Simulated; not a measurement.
**GaH$_{4}$ClO$_{3}$: nudged elastic band**

- system: GaH$_{4}$ClO$_{3}$
- method: RKS PBE-D4/def2-SVP

It belongs to a series of runs on one base structure; here: band between the two ends. Figures and captions count atoms from 1; the log counts them from 0 in places.

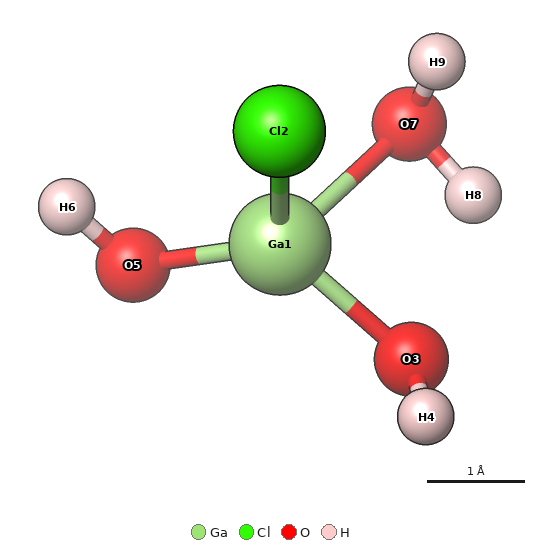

*The structure as given in the input (ball-and-stick view, seen at an oblique angle; atoms are numbered from 1 in the order of the input). Sticks mark near contacts.*

Bond lengths as drawn: Cl–Ga 2.20 Å, Ga–O 1.80 to 2.12 Å and H–O 0.97 to 1.00 Å.

Summary

| quantity | value |
| --- | --- |
| outcome | converged |
| highest image above the start | −0.001 eV |
| highest image above the end | 0.035 eV |
| hardware | 4 threads of Arm Neoverse V2, 24 GiB of memory available, shared host |
| wall time | 86 s (CPU time 5.3 min) |
| peak memory | 0.17 GiB |

Notes

Whether the highest image is a saddle point, and of what order, was not checked.

Input file
```yaml
crystal:
  periodic: [false, false, false]
  atoms:
    - { symbol: Ga, position_ang: [-0.163669, -0.073162, 0.175871] }
    - { symbol: Cl, position_ang: [-0.235204, -1.028931, 2.153693] }
    - { symbol: O, position_ang: [1.487555, 0.296506, -0.52173] }
    - { symbol: H, position_ang: [2.108919, -0.451822, -0.503592] }
    - { symbol: O, position_ang: [-1.571431, -0.206836, -0.933237] }
    - { symbol: H, position_ang: [-2.350677, -0.551505, -0.459698] }
    - { symbol: O, position_ang: [0.045065, 1.919983, 0.873034] }
    - { symbol: H, position_ang: [0.974459, 1.897903, 0.518035] }
    - { symbol: H, position_ang: [0.14808, 1.804965, 1.841423] }
basis:
  gaussian: { orbitals: def2-SVP }
hamiltonian:
  xc: pbe
  dispersion: d4
neb:
  order_check: false
  images: 5
  f_tol: 0.05
  max_iterations: 60
  final_atoms:
    - { symbol: Ga, position_ang: [-0.14818436, -0.11776539, 0.33252007] }
    - { symbol: Cl, position_ang: [-0.47702406, -0.917829, 2.33794647] }
    - { symbol: O, position_ang: [1.59067177, 0.12917457, -0.19271856] }
    - { symbol: H, position_ang: [1.76834792, -0.17335666, -1.10107062] }
    - { symbol: O, position_ang: [-1.38383036, -0.30965859, -0.96237867] }
    - { symbol: H, position_ang: [-2.22848497, -0.63133717, -0.59631352] }
    - { symbol: O, position_ang: [0.09537766, 1.90962846, 0.90986826] }
    - { symbol: H, position_ang: [1.01501518, 1.82880094, 0.53278489] }
    - { symbol: H, position_ang: [0.21120823, 1.88944384, 1.88316068] }
  initial_path:
    images:
      - { positions_ang: [[-0.163669, -0.073162, 0.175871], [-0.235204, -1.028931, 2.153693], [1.487555, 0.296506, -0.52173], [2.108919, -0.451822, -0.503592], [-1.571431, -0.206836, -0.933237], [-2.350677, -0.551505, -0.459698], [0.045065, 1.919983, 0.873034], [0.974459, 1.897903, 0.518035], [0.14808, 1.804965, 1.841423]] }
      - { positions_ang: [[-0.1073464, -0.04586141, 0.11375793], [-0.16665827, -0.70447423, 2.29529491], [1.51413827, 0.20858124, -0.64255131], [2.02950245, -0.60610991, -0.6885949], [-1.55849096, -0.12816163, -0.93083418], [-2.24839118, -0.64200681, -0.55496376], [0.05910699, 1.93768011, 0.81491748], [0.80738124, 1.92483279, 0.88935428], [0.11385486, 1.66262086, 1.84741855]] }
      - { positions_ang: [[-0.05102379, -0.01856082, 0.05164485], [-0.09811255, -0.38001747, 2.43689681], [1.54072155, 0.12065649, -0.76337262], [1.9500859, -0.76039783, -0.87359781], [-1.54555092, -0.04948726, -0.92843137], [-2.14610536, -0.73250863, -0.65022951], [0.07314898, 1.95537722, 0.75680097], [0.64030348, 1.95176257, 1.26067357], [0.07962971, 1.52027672, 1.85341411]] }
      - { positions_ang: [[0.00529881, 0.00873976, -0.01046822], [-0.02956682, -0.0555607, 2.57849872], [1.56730482, 0.03273173, -0.88419393], [1.87066935, -0.91468574, -1.05860071], [-1.53261088, 0.02918711, -0.92602855], [-2.04381954, -0.82301044, -0.74549527], [0.08719097, 1.97307433, 0.69868445], [0.47322572, 1.97869236, 1.63199285], [0.04540457, 1.37793259, 1.85940966]] }
      - { positions_ang: [[-0.04586225, -0.03342862, 0.10386121], [-0.17871923, -0.34298346, 2.49831464], [1.5750938, 0.06487935, -0.65370214], [1.83656221, -0.66757605, -1.07275735], [-1.48301737, -0.08376146, -0.93814526], [-2.10537469, -0.75911935, -0.69576802], [0.08991986, 1.95192571, 0.76907906], [0.65382221, 1.92872855, 1.2655902], [0.10067246, 1.54843634, 1.86732667]] }
      - { positions_ang: [[-0.09702331, -0.07559701, 0.21819064], [-0.32787165, -0.63040623, 2.41813055], [1.58288279, 0.09702696, -0.42321035], [1.80245506, -0.42046636, -1.08691399], [-1.43342387, -0.19671003, -0.95026196], [-2.16692983, -0.69522826, -0.64604077], [0.09264876, 1.93077708, 0.83947366], [0.8344187, 1.87876475, 0.89918754], [0.15594034, 1.71894009, 1.87524367]] }
      - { positions_ang: [[-0.14818436, -0.11776539, 0.33252007], [-0.47702406, -0.917829, 2.33794647], [1.59067177, 0.12917457, -0.19271856], [1.76834792, -0.17335666, -1.10107062], [-1.38383036, -0.30965859, -0.96237867], [-2.22848497, -0.63133717, -0.59631352], [0.09537766, 1.90962846, 0.90986826], [1.01501518, 1.82880094, 0.53278489], [0.21120823, 1.88944384, 1.88316068]] }
```

Run as:
```bash
dft run input.yaml --threads 4 --pin off --max-ram 5120MiB --backend cpu --events-out ev --progress --plain --runs-dir out
```

Output
```
Engine: dft, aarch64-unknown-linux-gnu
Functional definition: PBE
  parameter kappa = 0.804
  parameter beta = 0.06672455060314922
  exchange = pbe_x(kappa = kappa, mu = beta*pi^2/3)
  correlation = pbe_c(beta = beta)
1211 factors; their error is unknown
mean field evaluation 1: about -71060.2368 eV, gradient 9.6e1 eV
mean field evaluation 2: about -70964.4997 eV, gradient 2.3e2 eV
mean field evaluation 4: about -71074.8426 eV, gradient 2.2e1 eV
mean field evaluation 8: about -71075.6724 eV, gradient 2.6e-1 eV
mean field evaluation 16: about -71075.6215 eV, gradient 2.3e-4 eV
mean field -71075.62151832 eV, -2611.9809140115 hartree, gradient 3.6e-5 eV, S^2 0.000000; 0 other end points of the search recorded, 0 dependent functions left out
the calculation of the forces begins
reference -71075.62155745 eV, -2611.9809154496 hartree; 38, 38 occupied and 74, 74 virtual orbitals, 1211 factors
1211 factors; their error is unknown
mean field evaluation 32: about -71075.6578 eV, gradient 1.2e-3 eV
mean field -71075.65783790 eV, -2611.9822487315 hartree, gradient 3.3e-5 eV, S^2 0.000000; 0 other end points of the search recorded, 0 dependent functions left out
[... from here on the field's lines of each further geometry are left out, up to the last ...]
NEB iter   1: max|band force component| = 2.550e1 eV/Å  barrier→ = 5.3856 eV  barrier← = 5.4217 eV  Δτ_max = 0.2000 Å  (195 SCF iters)
NEB iter   2: max|band force component| = 3.597e0 eV/Å  barrier→ = 2.5472 eV  barrier← = 2.5833 eV  Δτ_max = 0.1951 Å  (163 SCF iters)
NEB iter   3: max|band force component| = 2.901e0 eV/Å  barrier→ = 1.6268 eV  barrier← = 1.6629 eV  Δτ_max = 0.1953 Å  (159 SCF iters)
NEB iter   4: max|band force component| = 1.495e0 eV/Å  barrier→ = 0.9924 eV  barrier← = 1.0286 eV  Δτ_max = 0.1943 Å  (158 SCF iters)
NEB iter   5: max|band force component| = 1.593e0 eV/Å  barrier→ = 0.7330 eV  barrier← = 0.7692 eV  Δτ_max = 0.1011 Å  (152 SCF iters)
NEB iter   6: max|band force component| = 1.377e0 eV/Å  barrier→ = 0.4969 eV  barrier← = 0.5330 eV  Δτ_max = 0.1008 Å  (140 SCF iters)
NEB iter   7: max|band force component| = 1.217e0 eV/Å  barrier→ = 0.3257 eV  barrier← = 0.3618 eV  Δτ_max = 0.0996 Å  (142 SCF iters)
NEB iter   8: max|band force component| = 6.681e-1 eV/Å  barrier→ = 0.1851 eV  barrier← = 0.2212 eV  Δτ_max = 0.1999 Å  (136 SCF iters)
NEB iter   9: max|band force component| = 2.077e0 eV/Å  barrier→ = 0.1359 eV  barrier← = 0.1720 eV  Δτ_max = 0.0991 Å  (143 SCF iters)
NEB iter  10: max|band force component| = 7.917e-1 eV/Å  barrier→ = 0.0733 eV  barrier← = 0.1094 eV  Δτ_max = 0.2000 Å  (138 SCF iters)
NEB iter  11: max|band force component| = 1.067e0 eV/Å  barrier→ = 0.0450 eV  barrier← = 0.0811 eV  Δτ_max = 0.0993 Å  (143 SCF iters)
NEB iter  12: max|band force component| = 1.370e0 eV/Å  barrier→ = 0.0319 eV  barrier← = 0.0681 eV  Δτ_max = 0.1915 Å  (139 SCF iters)
NEB iter  13: max|band force component| = 1.435e0 eV/Å  barrier→ = 0.0206 eV  barrier← = 0.0567 eV  Δτ_max = 0.1898 Å  (146 SCF iters)
NEB iter  14: max|band force component| = 8.575e-1 eV/Å  barrier→ = 0.0372 eV  barrier← = 0.0733 eV  Δτ_max = 0.1000 Å  (144 SCF iters)
NEB iter  15: max|band force component| = 2.149e-1 eV/Å  barrier→ = -0.0000 eV  barrier← = 0.0361 eV  CI = image 1  Δτ_max = 0.0434 Å  (138 SCF iters)
NEB iter  16: max|band force component| = 6.268e-2 eV/Å  barrier→ = -0.0018 eV  barrier← = 0.0343 eV  CI = image 1  Δτ_max = 0.0355 Å  (131 SCF iters)
NEB iter  17: max|band force component| = 6.308e-2 eV/Å  barrier→ = -0.0012 eV  barrier← = 0.0349 eV  CI = image 1  Δτ_max = 0.0178 Å  (131 SCF iters)
the calculation of the forces begins
reference -71075.65342720 eV, -2611.9820866415 hartree; 38, 38 occupied and 74, 74 virtual orbitals, 1211 factors
1211 factors; their error is unknown
mean field -71075.62262041 eV, -2611.9809545127 hartree, gradient 7.0e-5 eV, S^2 0.000000; 1 other end points of the search recorded, 0 dependent functions left out
the calculation of the forces begins
reference -71075.62265942 eV, -2611.9809559462 hartree; 38, 38 occupied and 74, 74 virtual orbitals, 1211 factors
NEB iter  18: max|band force component| = 3.231e-2 eV/Å  barrier→ = -0.0011 eV  barrier← = 0.0350 eV  CI = image 1  Δτ_max = 0.0000 Å  (278 SCF iters)
```

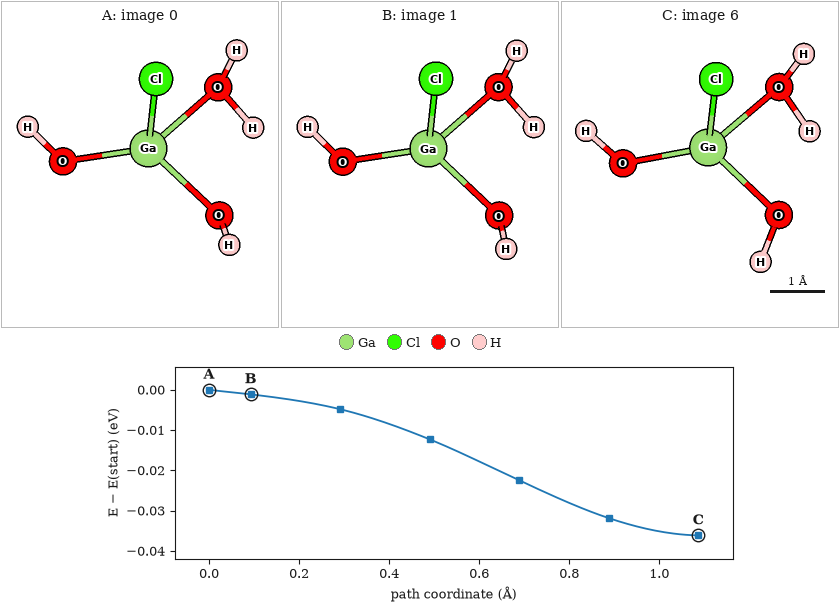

*Images of the last band (counted from 0; ball-and-stick, seen at a tilt) above the energy along the path; the line is a cubic interpolation that uses the forces.*

No image lies above both ends; the end is 0.036 eV below the start. The path is 1.09 Å long. The band converged in 18 iterations.

```
Total energy: -71075.82101961 eV, -2611.9882455487 hartree
Atom 0 at    -0.160360    -0.068874     0.183449 Å, force     0.008447     0.003189     0.004452 eV/Å
Atom 1 at    -0.257597    -1.011949     2.166552 Å, force    -0.001364     0.000595    -0.006401 eV/Å
Atom 2 at     1.492542     0.299352    -0.503064 Å, force     0.000154    -0.005222     0.017731 eV/Å
Atom 3 at     2.093712    -0.461541    -0.575824 Å, force    -0.002527     0.001793    -0.011111 eV/Å
Atom 4 at    -1.555829    -0.216663    -0.939403 Å, force    -0.000432    -0.000868    -0.002354 eV/Å
Atom 5 at    -2.341115    -0.556831    -0.472803 Å, force    -0.000600     0.000653     0.002409 eV/Å
Atom 6 at     0.048491     1.919291     0.887726 Å, force     0.008268    -0.003435    -0.002401 eV/Å
Atom 7 at     0.979904     1.912069     0.541421 Å, force    -0.010596     0.000245    -0.002331 eV/Å
Atom 8 at     0.143348     1.792248     1.855746 Å, force    -0.001350     0.003050     0.000005 eV/Å
Dipole moment:     0.245197     0.208176     0.322623 e Å
this run last wrote the band of iteration 18 to [file]
```

The last band as extended XYZ (Å, eV, eV/Å)
```
9
Properties=species:S:1:pos:R:3:forces:R:3 image=0 energy=-71075.81986
Ga   -0.1637   -0.0732    0.1759    0.0065   0.0180   0.0096
Cl   -0.2352   -1.0289    2.1537   -0.0009   0.0021  -0.0159
O     1.4876    0.2965   -0.5217   -0.0263  -0.0216   0.0207
H     2.1089   -0.4518   -0.5036    0.0101   0.0066  -0.0145
O    -1.5714   -0.2068   -0.9332    0.0100  -0.0095   0.0044
H    -2.3507   -0.5515   -0.4597   -0.0009   0.0029  -0.0024
O     0.0451    1.9200    0.8730    0.0257  -0.0046  -0.0067
H     0.9745    1.8979    0.5180   -0.0202   0.0040   0.0021
H     0.1481    1.8050    1.8414   -0.0040   0.0020   0.0028
9
Properties=species:S:1:pos:R:3:forces:R:3 image=1 energy=-71075.82098
Ga   -0.1604   -0.0689    0.1834    0.0084   0.0032   0.0045
Cl   -0.2576   -1.0119    2.1666   -0.0014   0.0006  -0.0064
O     1.4925    0.2994   -0.5031    0.0002  -0.0052   0.0177
H     2.0937   -0.4615   -0.5758   -0.0025   0.0018  -0.0111
O    -1.5558   -0.2167   -0.9394   -0.0004  -0.0009  -0.0024
H    -2.3411   -0.5568   -0.4728   -0.0006   0.0007   0.0024
O     0.0485    1.9193    0.8877    0.0083  -0.0034  -0.0024
H     0.9799    1.9121    0.5414   -0.0106   0.0002  -0.0023
H     0.1433    1.7922    1.8557   -0.0014   0.0031   0.0000
9
Properties=species:S:1:pos:R:3:forces:R:3 image=2 energy=-71075.82469
Ga   -0.1487   -0.0702    0.2043    0.0009   0.0010  -0.0058
Cl   -0.3136   -0.9771    2.2009   -0.0049   0.0077  -0.0045
O     1.5213    0.2886   -0.4324    0.0352  -0.0282   0.0000
H     2.0542   -0.4724   -0.7196   -0.0306   0.0219  -0.0101
O    -1.5212   -0.2367   -0.9474    0.0071  -0.0075   0.0180
H    -2.3114   -0.5758   -0.4876    0.0028  -0.0006  -0.0122
O     0.0484    1.9176    0.8977   -0.0234   0.0020   0.0197
H     0.9801    1.9490    0.5615    0.0020  -0.0098   0.0070
H     0.1341    1.7842    1.8664    0.0109   0.0135  -0.0121
9
Properties=species:S:1:pos:R:3:forces:R:3 image=3 energy=-71075.83218
Ga   -0.1401   -0.0777    0.2323   -0.0056   0.0056  -0.0030
Cl   -0.3571   -0.9563    2.2341   -0.0101   0.0018   0.0109
O     1.5484    0.2567   -0.3645    0.0058  -0.0268   0.0130
H     1.9823   -0.4555   -0.8635   -0.0098   0.0170  -0.0292
O    -1.4889   -0.2498   -0.9481    0.0100  -0.0109   0.0139
H    -2.2891   -0.5860   -0.5034    0.0095  -0.0015  -0.0139
O     0.0542    1.9123    0.9120    0.0024   0.0179   0.0078
H     0.9793    1.9654    0.5637   -0.0005  -0.0031  -0.0044
H     0.1541    1.7980    1.8813   -0.0017   0.0001   0.0049
9
Properties=species:S:1:pos:R:3:forces:R:3 image=4 energy=-71075.84237
Ga   -0.1364   -0.0894    0.2621    0.0091   0.0001   0.0083
Cl   -0.4119   -0.9382    2.2665   -0.0133   0.0036   0.0105
O     1.5765    0.2164   -0.2829    0.0011  -0.0196   0.0148
H     1.9230   -0.3828   -0.9657   -0.0190   0.0219  -0.0265
O    -1.4400   -0.2721   -0.9661    0.0088  -0.0073  -0.0006
H    -2.2593   -0.5991   -0.5509    0.0067  -0.0039  -0.0092
O     0.0553    1.9098    0.9228    0.0031   0.0061  -0.0063
H     0.9782    1.9500    0.5643   -0.0063  -0.0060   0.0077
H     0.1578    1.8125    1.8936    0.0098   0.0050   0.0011
9
Properties=species:S:1:pos:R:3:forces:R:3 image=5 energy=-71075.85171
Ga   -0.1386   -0.1055    0.2981    0.0070   0.0032   0.0124
Cl   -0.4415   -0.9161    2.3094   -0.0090   0.0012   0.0076
O     1.5889    0.1646   -0.2315   -0.0004  -0.0115   0.0100
H     1.8412   -0.2894   -1.0542   -0.0141   0.0189  -0.0164
O    -1.4091   -0.2978   -0.9624    0.0055  -0.0041  -0.0057
H    -2.2452   -0.6086   -0.5692    0.0038  -0.0031  -0.0047
O     0.0708    1.9112    0.9184    0.0119  -0.0023   0.0003
H     0.9911    1.9046    0.5451   -0.0047  -0.0082  -0.0019
H     0.1855    1.8441    1.8902    0.0000   0.0060  -0.0016
9
Properties=species:S:1:pos:R:3:forces:R:3 image=6 energy=-71075.85600
Ga   -0.1482   -0.1178    0.3325    0.0011  -0.0092  -0.0105
Cl   -0.4770   -0.9178    2.3379    0.0012  -0.0020   0.0046
O     1.5907    0.1292   -0.1927   -0.0004  -0.0020   0.0060
H     1.7683   -0.1734   -1.1011   -0.0008   0.0007  -0.0040
O    -1.3838   -0.3097   -0.9624   -0.0158  -0.0105   0.0148
H    -2.2285   -0.6313   -0.5963    0.0155   0.0106  -0.0130
O     0.0954    1.9096    0.9099   -0.0006   0.0128   0.0132
H     1.0150    1.8288    0.5328    0.0029   0.0000  -0.0047
H     0.2112    1.8894    1.8832   -0.0030  -0.0004  -0.0064
```
